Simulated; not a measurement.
# Dielectric response of SiC (10-10) films, part 4 of 5

Wanted: ε of wurtzite SiC (10-10) by finite fields on slabs, and the band edges against the vacuum where run.

Plane-wave DFT, r2SCAN, built-in PAW (set soft_1); PAW set soft_1 (the session's first sound run).

So far, gap on the k-mesh (eV): step 2 (relaxation, 12 atoms, units 3) 1.65; step 11 (single point on the relaxed film, 16 atoms, units 4) 1.73; step 12 (single point, 16 atoms, units 4, field 0.05 V/Å) 1.71; step 13 (single point, 16 atoms, units 4, field -0.05 V/Å) 1.71; step 15 (relaxation, 24 atoms, units 6) 1.81.

### 17. Single point on the relaxed film, 24 atoms, units 6

The next thickness, treated alike, so that differences show the interior and the faces cancel.

Contents of input.yaml:

```yaml
crystal:
  lattice:
    - [3.08, 0.0, 0.0]
    - [0.0, 5.05, 0.0]
    - [0.0, 0.0, 32.2259106328]
  atoms:
    - { symbol: Si, position: [0.0, 0.021849482, 0.2872947453] }
    - { symbol: C, position: [0.0, 0.3624086927, 0.2826286327] }
    - { symbol: Si, position: [0.5, 0.4895214254, 0.3050276542] }
    - { symbol: C, position: [0.5, 0.8638622484, 0.3060361706] }
    - { symbol: Si, position: [0.5, 0.0039721305, 0.3628921725] }
    - { symbol: C, position: [0.5, 0.3773611368, 0.3625087644] }
    - { symbol: Si, position: [0.0, 0.4988487631, 0.3896649885] }
    - { symbol: C, position: [0.0, 0.8757894175, 0.3895856027] }
    - { symbol: Si, position: [0.0, 0.0017376222, 0.4449537549] }
    - { symbol: C, position: [0.0, 0.3770099798, 0.4451339691] }
    - { symbol: Si, position: [0.5, 0.5008361317, 0.4725009141] }
    - { symbol: C, position: [0.5, 0.8768029752, 0.472269238] }
    - { symbol: Si, position: [0.5, 0.0008361315, 0.5274990862] }
    - { symbol: C, position: [0.5, 0.3768029751, 0.5277307618] }
    - { symbol: Si, position: [0.0, 0.5017376218, 0.5550462454] }
    - { symbol: C, position: [0.0, 0.8770099794, 0.5548660307] }
    - { symbol: Si, position: [0.0, -0.0011512374, 0.6103350117] }
    - { symbol: C, position: [0.0, 0.3757894169, 0.6104143971] }
    - { symbol: Si, position: [0.5, 0.5039721295, 0.6371078278] }
    - { symbol: C, position: [0.5, 0.8773611358, 0.6374912353] }
    - { symbol: Si, position: [0.5, -0.0104785755, 0.6949723458] }
    - { symbol: C, position: [0.5, 0.3638622469, 0.6939638291] }
    - { symbol: Si, position: [0.0, 0.5218494796, 0.7127052549] }
    - { symbol: C, position: [0.0, 0.862408691, 0.7173713671] }
kpoints:
  mp_grid: { grid: [8, 6, 1] }
hamiltonian:
  xc: r2scan
  pseudopotentials: { kind: paw, paw: { folder: soft_1 } }
scf:
  occupations: { method: fixed }
  convergence: { dr2_threshold: 1.0e-09 }
efield:
  axis: 3
  dipole_correction: true
  ramp_position: 0.97
  ramp_width: 0.06
output:
  eigenvalues: true
  dos: { projected: true, e_range: [-7, 7] }
  write_potential: true
  write_density: true
  volumetric_format: npy
checkpoint:
  write: end6.run
  compress: false
  write_wavefunctions: false
```

The run is started by

```console
$ dft run input.yaml --threads 4 --pin off --max-ram 8192MiB --backend cpu --events-out ev --progress --plain --runs-dir out
```

Numbers of over 12 decimals in the logs are rounded to 6 here.

The log of the run:

```text
[...]
Crystal: 24 atoms, lattice volume = 501.242 Å³
Basis set: ecut = 500 eV, 12789 PW (Γ), exchange–correlation on 96×160×960 points (64 copies of the dense FFT grid, shifted against one another)
Bands: 72, of which v1, the nominal top of the filled ones, is band 48 counted from 1 (47 counted from 0)
Symmetry: 2 space group operations
[...]
k-point 0: bands = [... 44 lower, 1.5225, 1.6751, 1.7293, 1.7922, 4.8136, 4.8517, 5.0692, 5.4048, ... 20 higher]
  k-point 1: bands = [... 44 lower, 1.3778, 1.5153, 1.6070, 1.6416, 4.7801, 4.7990, 5.1304, 5.3993, ... 20 higher]
  k-point 2: bands = [... 44 lower, 1.0317, 1.2957, 1.5162, 1.6089, 4.5572, 4.5676, 5.2944, 5.3771, ... 20 higher]
  k-point 19: bands = [... 44 lower, -0.3118, -0.3118, 1.5247, 1.5247, 3.6115, 3.6115, 5.7469, 5.7469, ... 20 higher]
[key lines of the parts left out:]
SCF converged after 13 iterations
Free energy (F): -10690.826025 eV
Fermi energy:    1.801206 eV
Dipole field:    D = -0.000001 V/Å  (p = -0.000003 e·Å, saw-weighted, corrected)
Work function:   Φ+ = 5.7626 eV   Φ− = 5.7626 eV
```

Run time: 41 s. Hardware: 4 threads of Intel Xeon Platinum 8488C (Sapphire Rapids), shared host; peak memory 2.6 GiB; 2.7 min of CPU time.

Running mean over 2.667 Å of the planar mean; the ramp of the sawtooth is left out. Electron's electrostatic potential energy less the highest filled level against z:

```tsv
z (Å)	electron's electrostatic potential energy less the highest filled level (eV)
4	5.76
6	5.73
8	0.990
10	-7.01
12	-6.63
14	-6.68
16	-6.71
18	-6.67
20	-6.66
22	-7.19
24	-0.620
26	5.71
28	5.76
```

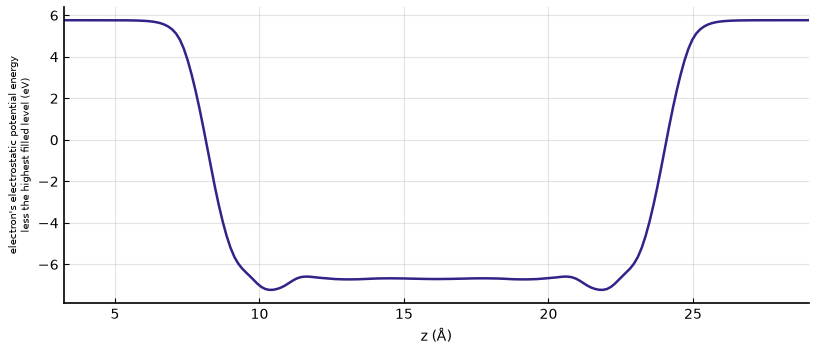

Electron's electrostatic potential energy less the highest filled level, plotted against z.

The gap is 1.81 eV, with the valence edge 5.76 eV and the conduction edge 3.95 eV under the upper vacuum level.

### 18. Atoms held, 24 atoms, units 6, field 0.05 V/Å

input.yaml, as its differences from that of step 17:

```diff
@@ -37,3 +37,3 @@
   occupations: { method: fixed }
-  convergence: { dr2_threshold: 1.0e-09 }
+  convergence: { dr2_threshold: 1.0e-10 }
 efield:
@@ -41,7 +41,6 @@
   dipole_correction: true
-  ramp_position: 0.97
-  ramp_width: 0.06
+  ramp_position: 0.9501
+  ramp_width: 0.0998
+  amplitude: 0.05
 output:
-  eigenvalues: true
-  dos: { projected: true, e_range: [-7, 7] }
   write_potential: true
@@ -49,5 +48 @@
   volumetric_format: npy
-checkpoint:
-  write: end6.run
-  compress: false
-  write_wavefunctions: false
```

The log of the run:

```text
[...]
Crystal: 24 atoms, lattice volume = 501.242 Å³
Basis set: ecut = 500 eV, 12789 PW (Γ), exchange–correlation on 96×160×960 points (64 copies of the dense FFT grid, shifted against one another)
Bands: 72, of which v1, the nominal top of the filled ones, is band 48 counted from 1 (47 counted from 0)
Symmetry: 2 space group operations
k-points: 20 of 48 (time reversal used)
[...]
k-point 0: bands = [... 44 lower, 1.5212, 1.6623, 1.7319, 1.8057, 4.7771, 4.8867, 5.0682, 5.4059, ... 20 higher]
  k-point 1: bands = [... 44 lower, 1.3766, 1.5016, 1.6095, 1.6556, 4.7337, 4.8450, 5.1279, 5.4008, ... 20 higher]
  k-point 2: bands = [... 44 lower, 1.0306, 1.2981, 1.5000, 1.6253, 4.5065, 4.6179, 5.2920, 5.3771, ... 20 higher]
  k-point 19: bands = [... 44 lower, -0.3390, -0.2828, 1.4760, 1.5732, 3.5635, 3.6593, 5.7431, 5.7488, ... 20 higher]
[key lines of the parts left out:]
SCF converged after 14 iterations
Free energy (F): -10690.827578 eV
Fermi energy:    1.818521 eV
Dipole field:    D = 0.022422 V/Å  (p = 0.062111 e·Å, saw-weighted, corrected)
```

Elapsed: 42 s, on 4 threads; peak memory 2.6 GiB.

The dipole is 0.0621 e·Å, and the gap on the mesh 1.745 eV.

### 19. Single point, 24 atoms, units 6, field -0.05 V/Å

input.yaml, as its differences from that of step 18:

```diff
@@ -43,3 +43,3 @@
   ramp_width: 0.0998
-  amplitude: 0.05
+  amplitude: -0.05
 output:
```

The log of the run:

```text
[...]
Crystal: 24 atoms, lattice volume = 501.242 Å³
Basis set: ecut = 500 eV, 12789 PW (Γ), exchange–correlation on 96×160×960 points (64 copies of the dense FFT grid, shifted against one another)
Bands: 72, of which v1, the nominal top of the filled ones, is band 48 counted from 1 (47 counted from 0)
Symmetry: 2 space group operations
k-points: 20 of 48 (time reversal used)
[...]
k-point 0: bands = [... 44 lower, 1.5212, 1.6623, 1.7319, 1.8057, 4.7771, 4.8867, 5.0682, 5.4059, ... 20 higher]
  k-point 1: bands = [... 44 lower, 1.3766, 1.5016, 1.6095, 1.6556, 4.7337, 4.8450, 5.1279, 5.4008, ... 20 higher]
  k-point 2: bands = [... 44 lower, 1.0306, 1.2981, 1.5000, 1.6253, 4.5065, 4.6179, 5.2920, 5.3771, ... 20 higher]
  k-point 19: bands = [... 44 lower, -0.3390, -0.2828, 1.4760, 1.5732, 3.5635, 3.6593, 5.7431, 5.7488, ... 20 higher]
[key lines of the parts left out:]
SCF converged after 14 iterations
Free energy (F): -10690.827578 eV
Fermi energy:    1.818521 eV
Dipole field:    D = -0.022422 V/Å  (p = -0.062111 e·Å, saw-weighted, corrected)
```

The job ended after 42 s (4 threads; peak memory 2.6 GiB).

The dipole is -0.0621 e·Å, and the gap on the mesh 1.745 eV.

### 20. Response with the atoms held, 24 atoms, units 6

This step: plane-wave DFT, r2SCAN, built-in PAW (set soft_1); response to a field along the normal, atoms held; PAW set soft_1.

Local field over the applied field, running mean. From the potentials at -0.05 and 0.05 V/Å; running mean over 2.667 Å, taken twice. The local field over applied field by z:

```tsv
z (Å)	local field over applied field
5	0.987
6	0.929
7	0.765
8	0.506
9	0.266
10	0.145
11	0.125
12	0.134
13	0.143
14	0.148
15	0.150
16	0.151
17	0.150
18	0.148
19	0.144
20	0.136
21	0.126
22	0.133
23	0.228
24	0.445
25	0.712
26	0.902
27	0.980
```

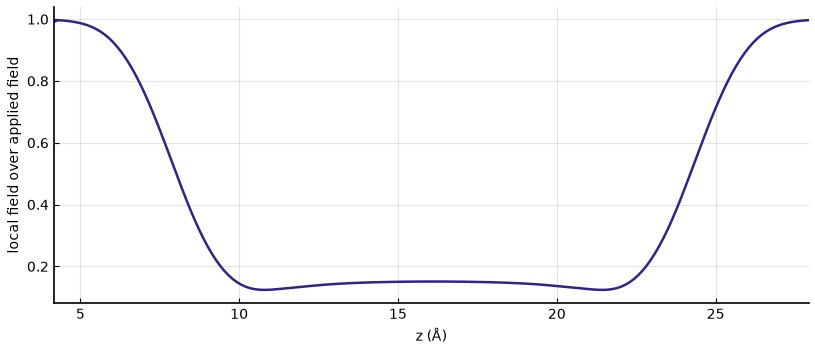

Local field over applied field, plotted against z.

The induced dipole is that of a conductor 14.45 Å thick.

### 21. Relaxing in the field, 24 atoms, units 6, field 0.05 V/Å

This step: plane-wave DFT, r2SCAN, built-in PAW (set soft_1); PAW set soft_1.

The same pair of relaxations in the field for this thickness.

input.yaml, as its differences from that of step 19:

```diff
@@ -43,3 +43,6 @@
   ramp_width: 0.0998
-  amplitude: -0.05
+  amplitude: 0.05
+relax:
+  f_tol: 0.0006
+  max_steps: 70
 output:
```

The log of the run:

```text
[...]
Crystal: 24 atoms, lattice volume = 501.242 Å³
Basis set: ecut = 500 eV, 12789 PW (Γ), exchange–correlation on 96×160×960 points (64 copies of the dense FFT grid, shifted against one another)
Bands: 72, of which v1, the nominal top of the filled ones, is band 48 counted from 1 (47 counted from 0)
Symmetry: 2 space group operations
k-points: 20 of 48 (time reversal used)
[...]
- { symbol: Si, position: [0.0, -0.00114815, 0.610343] }
    - { symbol: C, position: [0.0, 0.375792, 0.610410] }
    - { symbol: Si, position: [0.5, 0.503964, 0.637129] }
    - { symbol: C, position: [0.5, 0.877355, 0.637476] }
    - { symbol: Si, position: [0.5, -0.010492, 0.694976] }
    - { symbol: C, position: [0.5, 0.363841, 0.693963] }
    - { symbol: Si, position: [0.0, 0.521784, 0.712733] }
    - { symbol: C, position: [0.0, 0.862336, 0.717336] }
[key lines of the parts left out:]
SCF converged after 2 iterations
Free energy (F): -10690.827662 eV
Fermi energy:    1.809981 eV
Dipole field:    D = 0.023649 V/Å  (p = 0.065508 e·Å, saw-weighted, corrected)
```

The job ended after 1.8 min (4 threads; peak memory 2.6 GiB).

Hardly anything moved in the relaxation; the energy changed by under 0.2 meV an atom.

The relaxation took 4 steps and lowered the energy by 8.5e-5 eV; the largest force on the free atoms ends at 2.8e-4 eV/Å.

The dipole is 0.0655 e·Å, and the gap on the mesh 1.772 eV.

### 22. Relaxing in the field, 24 atoms, units 6, field -0.05 V/Å

The opposite sign, again from the field-free geometry; the difference of the two cancels what relaxes without a field.

input.yaml, as its differences from that of step 21:

```diff
@@ -43,3 +43,3 @@
   ramp_width: 0.0998
-  amplitude: 0.05
+  amplitude: -0.05
 relax:
```

The log of the run:

```text
[...]
Crystal: 24 atoms, lattice volume = 501.242 Å³
Basis set: ecut = 500 eV, 12789 PW (Γ), exchange–correlation on 96×160×960 points (64 copies of the dense FFT grid, shifted against one another)
Bands: 72, of which v1, the nominal top of the filled ones, is band 48 counted from 1 (47 counted from 0)
Symmetry: 2 space group operations
k-points: 20 of 48 (time reversal used)
[...]
- { symbol: Si, position: [0.0, -0.00115948, 0.610329] }
    - { symbol: C, position: [0.0, 0.375779, 0.610421] }
    - { symbol: Si, position: [0.5, 0.503979, 0.637088] }
    - { symbol: C, position: [0.5, 0.877362, 0.637508] }
    - { symbol: Si, position: [0.5, -0.010459, 0.694971] }
    - { symbol: C, position: [0.5, 0.363890, 0.693969] }
    - { symbol: Si, position: [0.0, 0.521921, 0.712681] }
    - { symbol: C, position: [0.0, 0.862487, 0.717408] }
[key lines of the parts left out:]
SCF converged after 2 iterations
Free energy (F): -10690.827662 eV
Fermi energy:    1.809981 eV
Dipole field:    D = -0.023649 V/Å  (p = -0.065508 e·Å, saw-weighted, corrected)
```

Elapsed: 1.8 min, on 4 threads; peak memory 2.5 GiB.

Hardly anything moved in the relaxation; the energy changed by under 0.2 meV an atom.

The relaxation took 4 steps and lowered the energy by 8.5e-5 eV; the largest force on the free atoms ends at 2.8e-4 eV/Å.

The dipole is -0.0655 e·Å, and the gap on the mesh 1.772 eV.

### 23. Response with the atoms relaxed, 24 atoms, units 6

This step: plane-wave DFT, r2SCAN, built-in PAW (set soft_1); response to a field along the normal, atoms relaxed; PAW set soft_1.

Numbers from this step:

```
equivalent conductor thickness p/(ε₀AE) : 15.24 Å
inner field over outer field            : 0.1017
local ε in the middle                   : 9.836
```

Local field over the applied field, running mean. From the potentials at -0.05 and 0.05 V/Å; running mean over 2.667 Å, taken twice. Table of local field over applied field by z:

```tsv
z (Å)	local field over applied field
5.0	0.988
7.5	0.626
10.0	0.0910
12.5	0.0945
15.0	0.102
17.5	0.102
20.0	0.0873
22.5	0.111
25.0	0.704
27.5	0.993
```

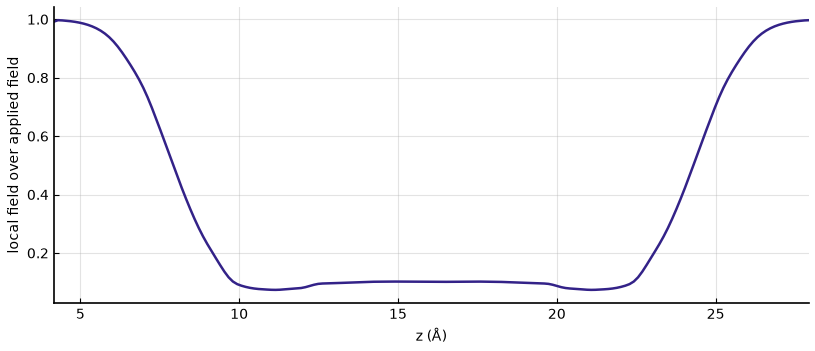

Local field over applied field against z.

The induced dipole is that of a conductor 15.24 Å thick.

### 24. Electronic ε from the series

This step: plane-wave DFT, r2SCAN, built-in PAW (set soft_1); permittivity from the thickness series, atoms held; PAW set soft_1.

Each added layer adds t(1 − 1/ε) to the dipole term, so the slope against thickness gives ε without a choice of where the film ends.

This step gave:

```
slope                : 0.8429
intercept of the fit : 2.644 Å
ε of the interior    : 6.364
```

Table of equivalent conductor thickness by distance between the outer atoms:

```tsv
distance between the outer atoms (Å)	equivalent conductor thickness (Å)
6.02	7.71
8.68	9.96
14.01	14.5
```

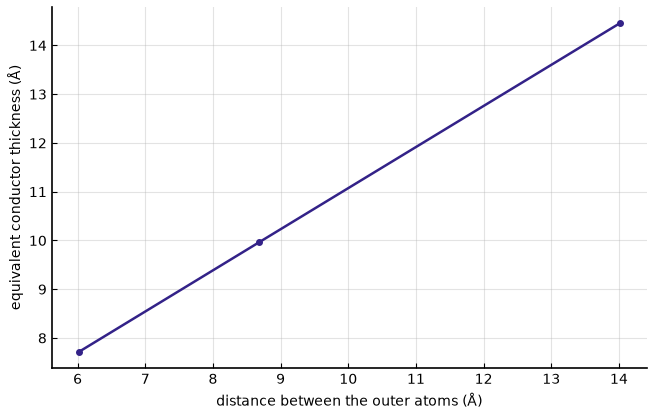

Equivalent conductor thickness, plotted against distance between the outer atoms.

By hand, from the thinnest and the thickest film: slope = (14.452 − 7.714) / (14.010 − 6.017) = 0.843, so ε = 1/(1 − 0.843) = 6.37.

### 25. Static ε from the series

This step: plane-wave DFT, r2SCAN, built-in PAW (set soft_1); permittivity from the thickness series, atoms relaxed; PAW set soft_1.

The same fit for the relaxed films. The nearer its slope lies to 1, the more ε hangs on small errors.

This step gave:

- slope: 0.8971
- intercept of the fit: 2.673 Å
- ε of the interior: 9.721

Equivalent conductor thickness against distance between the outer atoms:

```tsv
distance between the outer atoms (Å)	equivalent conductor thickness (Å)
6.02	8.07
14.01	15.2
```

By hand, from the thinnest and the thickest film: slope = (15.242 − 8.072) / (14.010 − 6.017) = 0.897, so ε = 1/(1 − 0.897) = 9.71. One nm of such a film has the capacitance of 3.9/9.71 = 0.40 nm of SiO₂ (its equivalent oxide thickness).

(Continued in part 5 of 5.)

[Logs are printed without paths, hosts, clocks, repeated set-up lines and the standing remarks that a program may print on its own settings, such as how far it seeks lower states.]

[Hosts, paths, dates, database ids (printed as entryN), source tags and the programs' standing remarks are cut or masked in the printed files.]

[Maps of the electrostatic potential energy from the program leave out the sawtooth potential of an applied field or a dipole correction, so their vacuum need not be flat; planar profiles and work functions include it.]
